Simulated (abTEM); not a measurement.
# LiPb seen along [001] in a scanning transmission electron microscope

LiPb in the cubic space group Pm3̄m, with a = 3.560 Å. Multislice simulation (abTEM) with 100 keV electrons focused to a probe of 25 mrad half-angle, through 21 Å of crystal along [001], with the atoms at rest. The potential is that of free atoms plus the change by bonding from a PBE density from GPAW (a 550 eV cutoff and 7 × 7 × 7 k-points). Symbols in the lower left quarter mark the atom columns.

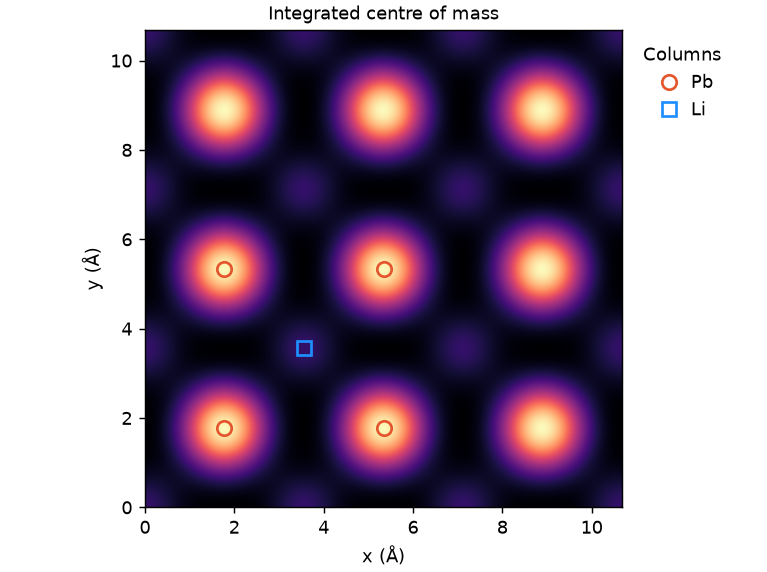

The integrated centre-of-mass signal is built from the deflection of the beam and is bright on the atoms; here the Pb column is the brightest and Li the faintest of the columns.

The structure is taken as given: this run doesn't tell whether it is the form that the compound takes at room conditions.

Measured cost: 7 s on 1 thread of Arm Neoverse N1, shared host (abTEM, STEM image, LiPb).
